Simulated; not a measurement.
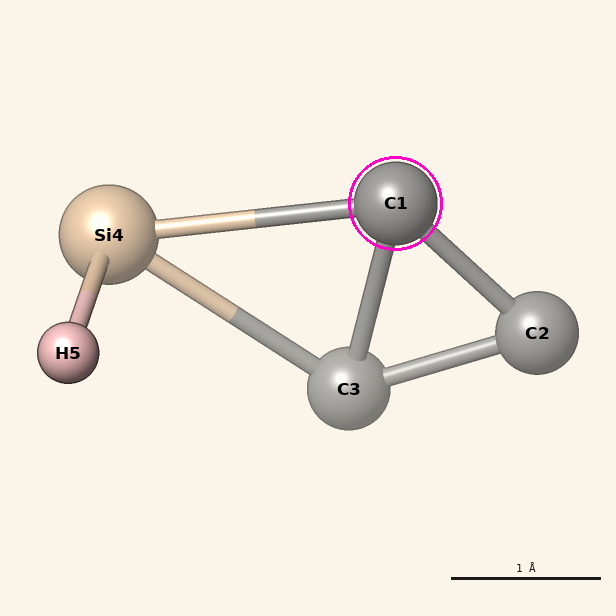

Orthographic view. Depth is shown by fading: the farther an atom, the more it takes the colour of the background. Charge 0, doublet. Computed geometry: PBE-D4/def2-SVP optimisation. No frequency run is at hand to confirm it as a minimum.

Question: Which atoms are bonded to the circled atom?

Answer: The circled atom is C1; it is bonded to C2, C3, Si4.

Question: Which atom is nearest the viewer?

Answer: H5, 1.1 Å in front of the mean position.

Question: Which two atoms are farthest apart in space?

Answer: C2 and H5, 3.44 Å.

Cost: the run behind this (5 atoms in its input) took 23 s (wall time) on 2 threads of AMD EPYC 7R43. The host was shared with other jobs. The program was a development build.
